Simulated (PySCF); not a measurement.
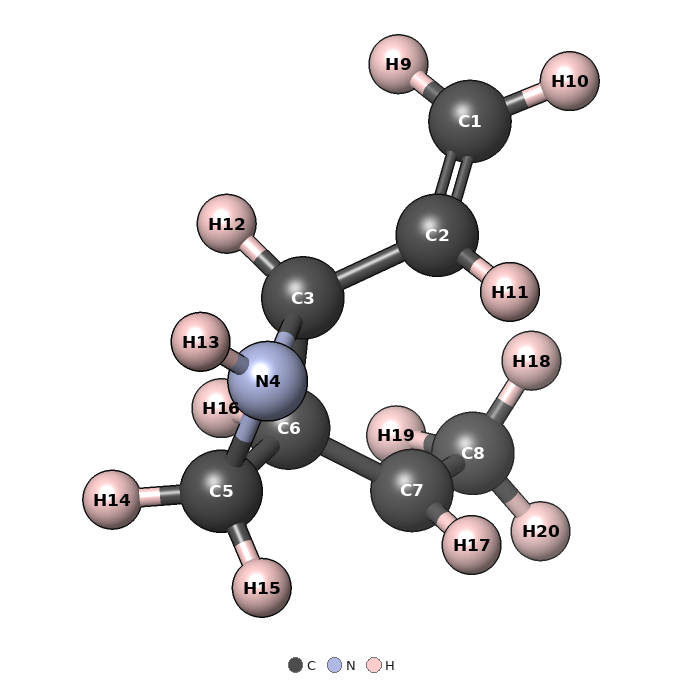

State: neutral, doublet. Computed geometry: GFN2-xTB optimisation. No frequency run is at hand to confirm it as a minimum. Method: UKS B3LYP, pcH-1 on C H N, non-relativistic (PySCF 2.14.0). Fermi-contact and spin-dipolar terms alone, no spin-orbit part.

**Which nucleus has the largest dipolar (anisotropic) hyperfine coupling?**

13C at C7: principal values −77.8, −77.1, 155.0 MHz.

List the isotropic and dipolar parts for the nuclei with the largest dipolar parts, one of each equivalent set.

```csv
atom,isotope,a_iso (MHz),dipolar part (MHz)
C7,13C,102.9,"−77.8, −77.1, 155.0"
H17,1H,−56.5,"−36.8, −0.5, 37.3"
C3,13C,86.2,"−10.4, −9.8, 20.2"
H20,1H,36.3,"−4.8, −4.3, 9.1"
H16,1H,38.5,"−4.9, −4.0, 8.9"
H19,1H,35.3,"−4.6, −4.1, 8.7"
H18,1H,151.0,"−5.3, −2.7, 8.0"
H12,1H,−1.3,"−5.3, −1.9, 7.2"
```

Time and hardware: the PySCF run behind this (20 atoms in its input) took 1.7 min on one thread of Arm Neoverse V1, with a peak memory of 1.1 GiB. The host was shared with other jobs.
